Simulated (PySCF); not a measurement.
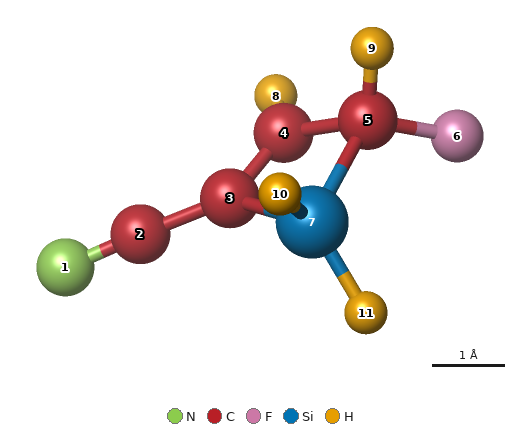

The structure as given in the input (ball-and-stick view, seen at a tilt; atoms are numbered from 1 in the order of the input). Bond lengths as drawn: C–C 1.33 to 1.54 Å, C–F 1.39 Å, C–H 1.07 Å, C–N 1.18 Å, C–Si 1.89 to 1.95 Å and H–Si 1.45 to 1.47 Å.

**Geometry relaxation, with input and output: C₄H₄FNSi**

- system: C₄H₄FNSi
- method: PBE0-D3(BJ)/def2-SVP geometry optimisation, gas phase (PySCF 2.14.0)

### The input
```
{"job": {"xc": "PBE0", "basis": "def2-SVP", "d3": "d3bj", "grid": 1, "shake": 0.01, "kind": "geom"}, "charge": 0, "multiplicity": 1}
N      3.321010    -0.791400     0.655010
C      2.209620    -0.460210     0.433790
C      0.861240    -0.150730     0.161560
C      0.316040     1.056280     0.080740
C     -1.136640     0.739910    -0.321520
F     -2.080590     1.269130     0.558680
Si    -0.699320    -1.156060    -0.166680
H      0.710500     2.041860     0.245430
H     -1.399830     1.153600    -1.276070
H     -0.771600    -1.921570    -1.396820
H     -1.292330    -1.806620     1.010200
```

The first line tells a small driver script what to run in PySCF; the rest is the geometry in Å.

Hardware: 1 CPU thread, shared host.

Launched with:
```bash
OMP_NUM_THREADS=1 python <driver script> task.json out
```

### What the program printed
```
step   0  E = -598.05847232  max force = 0.051405
step   1  E = -598.06436943  max force = 0.013669
step   2  E = -598.06574872  max force = 0.009692
step   3  E = -598.06637172  max force = 0.003218
step   4  E = -598.06653871  max force = 0.001298
step   5  E = -598.06658084  max force = 0.000550
step   6  E = -598.06659992  max force = 0.000546
step   7  E = -598.06662063  max force = 0.000550
step   8  E = -598.06662856  max force = 0.000428
optimisation converged
```

### Trajectory as extended XYZ (Å, eV, eV/Å), 9 frames, from step=0 to step=8
```
11
Properties=species:S:1:pos:R:3:forces:R:3 step=0 energy=-16273.99995
N     3.3210   -0.7914    0.6550   -2.1452   0.6860  -0.4156
C     2.2096   -0.4602    0.4338    2.6433  -0.8928   0.4818
C     0.8612   -0.1507    0.1616    1.4319  -1.3832   0.2581
C     0.3160    1.0563    0.0807   -2.6248  -0.1737  -0.4699
C    -1.1366    0.7399   -0.3215   -0.0255   0.5139   1.4223
F    -2.0806    1.2691    0.5587    0.4128  -0.3030  -0.1209
Si   -0.6993   -1.1561   -0.1667    0.0044   1.5862   0.2597
H     0.7105    2.0419    0.2454    0.4724   0.6335   0.1228
H    -1.3998    1.1536   -1.2761   -0.0910   0.1744  -1.1909
H    -0.7716   -1.9216   -1.3968    0.0102  -0.5912  -0.5483
H    -1.2923   -1.8066    1.0102   -0.0886  -0.2500   0.2009
11
Properties=species:S:1:pos:R:3:forces:R:3 step=1 energy=-16274.16042
N     3.3871   -0.4997    0.6748    0.1477  -0.2874   0.0247
C     2.2525   -0.4510    0.4406   -0.1407   0.3054  -0.0534
C     0.8760   -0.2389    0.1635    0.3687  -0.0908   0.0589
C     0.2929    0.9808    0.0800   -0.5997  -0.1990  -0.0525
C    -1.1463    0.7323   -0.3139   -0.1701   0.2310   0.1421
F    -2.0567    1.2677    0.5732    0.1135  -0.1076   0.0557
Si   -0.7351   -1.1615   -0.1740    0.0680   0.7029  -0.0110
H     0.7357    1.9675    0.2568    0.1029   0.0114   0.0215
H    -1.4010    1.1539   -1.3021    0.1400  -0.1717  -0.1412
H    -0.8235   -1.9560   -1.4199   -0.0010  -0.2520  -0.0790
H    -1.3435   -1.8212    1.0047   -0.0293  -0.1421   0.0342
11
Properties=species:S:1:pos:R:3:forces:R:3 step=2 energy=-16274.19795
N     3.3906   -0.6205    0.6604   -0.0427  -0.2158  -0.0214
C     2.2622   -0.4677    0.4348   -0.1331   0.4984  -0.0221
C     0.8942   -0.1965    0.1671   -0.1650  -0.2702  -0.0449
C     0.2591    0.9995    0.0847    0.2081   0.2082   0.0439
C    -1.1702    0.7492   -0.3175   -0.0723  -0.0945   0.1646
F    -2.0853    1.2634    0.5744    0.1140  -0.0421  -0.0893
Si   -0.7156   -1.1217   -0.1700    0.0442   0.0662  -0.0745
H     0.6918    1.9922    0.2624    0.0308   0.0441   0.0341
H    -1.4131    1.1434   -1.3209    0.0648  -0.0488  -0.0044
H    -0.7715   -1.9592   -1.4023   -0.0321  -0.0951   0.0349
H    -1.3041   -1.8081    1.0108   -0.0167  -0.0503  -0.0209
11
Properties=species:S:1:pos:R:3:forces:R:3 step=3 energy=-16274.21491
N     3.3720   -0.6590    0.6403   -0.0735  -0.0818  -0.0220
C     2.2508   -0.4471    0.4244    0.1171   0.1641   0.0188
C     0.8858   -0.1808    0.1643   -0.0531  -0.0532   0.0091
C     0.2571    1.0194    0.0953    0.1268   0.0130  -0.0265
C    -1.1668    0.7506   -0.3147   -0.0533   0.0661   0.1200
F    -2.0849    1.2595    0.5712   -0.0351   0.0206  -0.0882
Si   -0.7141   -1.1145   -0.1700    0.0620  -0.1655  -0.0688
H     0.6927    2.0118    0.2803   -0.0415  -0.0317   0.0113
H    -1.3963    1.1297   -1.3265   -0.0179   0.0262   0.0066
H    -0.7596   -1.9810   -1.3892   -0.0346   0.0210   0.0732
H    -1.2984   -1.8148    1.0084    0.0032   0.0212  -0.0334
11
Properties=species:S:1:pos:R:3:forces:R:3 step=4 energy=-16274.21945
N     3.3700   -0.6807    0.6268   -0.0048  -0.0191  -0.0040
C     2.2544   -0.4354    0.4192    0.0532   0.0179   0.0018
C     0.8878   -0.1739    0.1648   -0.0461   0.0219   0.0053
C     0.2559    1.0248    0.1012    0.0240  -0.0228  -0.0172
C    -1.1680    0.7529   -0.3128   -0.0088   0.0126   0.0629
F    -2.0966    1.2627    0.5591   -0.0202   0.0169  -0.0350
Si   -0.7084   -1.1157   -0.1686    0.0389  -0.0667  -0.0446
H     0.6865    2.0172    0.2928   -0.0236  -0.0077   0.0096
H    -1.3918    1.1295   -1.3270    0.0022   0.0113  -0.0041
H    -0.7578   -1.9907   -1.3784   -0.0199   0.0145   0.0192
H    -1.2938   -1.8168    1.0068    0.0051   0.0214   0.0063
11
Properties=species:S:1:pos:R:3:forces:R:3 step=5 energy=-16274.22060
N     3.3712   -0.6926    0.6152    0.0056   0.0093  -0.0008
C     2.2583   -0.4313    0.4138    0.0005  -0.0238  -0.0050
C     0.8897   -0.1696    0.1647   -0.0080   0.0190   0.0014
C     0.2535    1.0268    0.1068   -0.0017  -0.0107  -0.0040
C    -1.1684    0.7527   -0.3119   -0.0068  -0.0061   0.0280
F    -2.1051    1.2643    0.5493   -0.0102   0.0099  -0.0038
Si   -0.7038   -1.1169   -0.1675    0.0103  -0.0104  -0.0283
H     0.6776    2.0201    0.3049   -0.0060   0.0025   0.0094
H    -1.3862    1.1285   -1.3280    0.0153  -0.0048  -0.0084
H    -0.7601   -1.9941   -1.3734   -0.0081  -0.0002  -0.0041
H    -1.2886   -1.8139    1.0101    0.0090   0.0153   0.0156
11
Properties=species:S:1:pos:R:3:forces:R:3 step=6 energy=-16274.22112
N     3.3729   -0.6966    0.6045    0.0095   0.0162  -0.0002
C     2.2603   -0.4303    0.4078   -0.0214  -0.0281  -0.0055
C     0.8905   -0.1679    0.1633    0.0136   0.0061  -0.0022
C     0.2515    1.0272    0.1121   -0.0121   0.0012   0.0003
C    -1.1687    0.7520   -0.3110   -0.0097  -0.0033   0.0189
F    -2.1108    1.2654    0.5429    0.0010   0.0009  -0.0007
Si   -0.7016   -1.1177   -0.1671   -0.0047   0.0122  -0.0201
H     0.6713    2.0209    0.3169    0.0021   0.0031   0.0084
H    -1.3802    1.1268   -1.3291    0.0156  -0.0101  -0.0059
H    -0.7642   -1.9961   -1.3715   -0.0028  -0.0065  -0.0062
H    -1.2828   -1.8097    1.0150    0.0088   0.0082   0.0132
11
Properties=species:S:1:pos:R:3:forces:R:3 step=7 energy=-16274.22168
N     3.3762   -0.6968    0.5854    0.0063   0.0163  -0.0013
C     2.2624   -0.4301    0.3958   -0.0261  -0.0199  -0.0020
C     0.8913   -0.1670    0.1592    0.0283  -0.0102  -0.0060
C     0.2485    1.0264    0.1215   -0.0173   0.0110   0.0012
C    -1.1690    0.7511   -0.3089   -0.0104   0.0054   0.0121
F    -2.1186    1.2670    0.5349    0.0101  -0.0085  -0.0016
Si   -0.7003   -1.1185   -0.1674   -0.0131   0.0277  -0.0086
H     0.6633    2.0196    0.3385    0.0079   0.0012   0.0054
H    -1.3700    1.1243   -1.3299    0.0089  -0.0101  -0.0016
H    -0.7731   -1.9997   -1.3690    0.0009  -0.0106  -0.0021
H    -1.2726   -1.8024    1.0238    0.0046  -0.0024   0.0045
11
Properties=species:S:1:pos:R:3:forces:R:3 step=8 energy=-16274.22190
N     3.3790   -0.6921    0.5717    0.0025   0.0088  -0.0020
C     2.2633   -0.4304    0.3865   -0.0131  -0.0077   0.0001
C     0.8914   -0.1680    0.1548    0.0189  -0.0118  -0.0055
C     0.2472    1.0250    0.1272   -0.0114   0.0091   0.0003
C    -1.1694    0.7511   -0.3064   -0.0065   0.0069   0.0070
F    -2.1218    1.2676    0.5331    0.0090  -0.0084  -0.0020
Si   -0.7011   -1.1187   -0.1681   -0.0070   0.0220  -0.0014
H     0.6608    2.0170    0.3526    0.0058  -0.0004   0.0024
H    -1.3647    1.1234   -1.3289    0.0015  -0.0046   0.0008
H    -0.7806   -2.0024   -1.3678    0.0000  -0.0078   0.0020
H    -1.2661   -1.7984    1.0290    0.0003  -0.0062  -0.0018
```

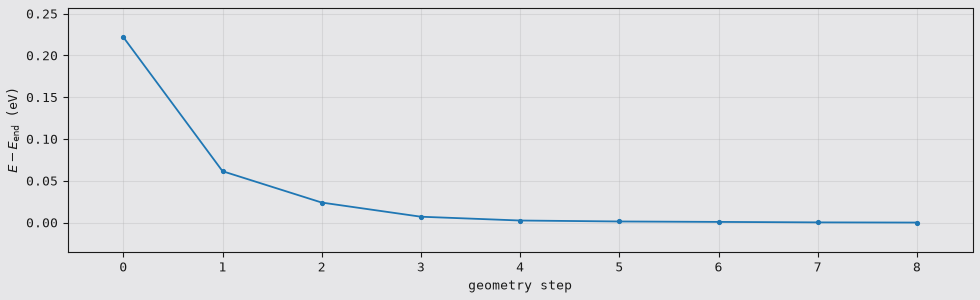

Progress of the relaxation, step by step (steps are counted from 0).

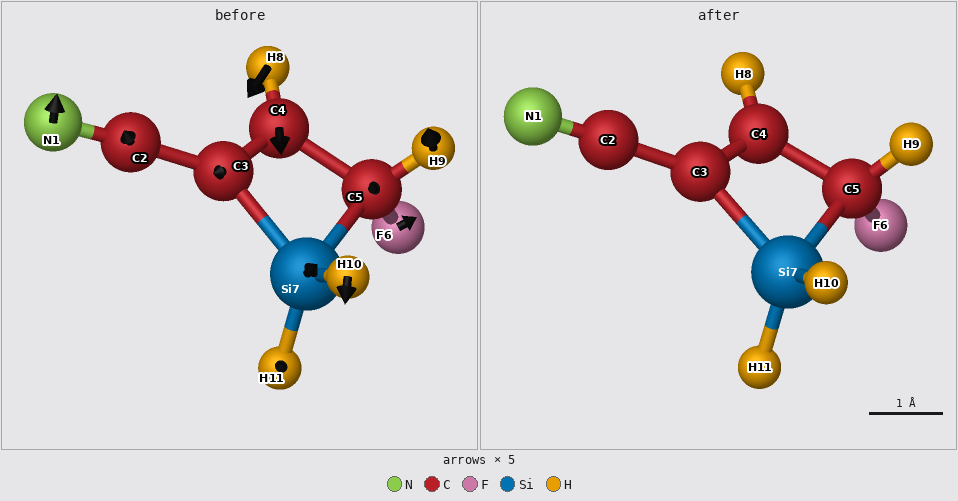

Before (left) and after (right) the relaxation, at one scale (ball-and-stick view, seen at a tilt). The black arrows give the displacements, magnified 5 times. The energy falls by 0.222 eV in 8 geometry steps. Largest force component: 2.6 eV/Å at the start, 0.022 eV/Å at the end. The atom that moves furthest after the best rigid fit is H8 (0.12 Å). By element the largest moves are H 0.12 Å, N 0.08 Å, C 0.08 Å, F 0.06 Å, Si 0.05 Å. Among the contacts that change: Si7–H10 1.451 → 1.492 Å, C4–C5 1.540 → 1.507 Å, C5–H9 1.073 → 1.106 Å, C3–C4 1.327 → 1.356 Å. Among the angles that change: C4–C3–Si7 97.7° → 92.2°, C3–C4–H8 132.4° → 127.7°, C3–C4–C5 102.5° → 107.0°. (Atoms are counted from 1 in the order of the input.)

### Key numbers

- outcome: converged
- total energy: −598.066629 hartree
- dipole moment: 3.21 D
- point group: C1
- wall time: 48 s
- peak memory: 0.51 GiB

Hardware used: one thread of Arm Neoverse V1. The machine was shared with other jobs.
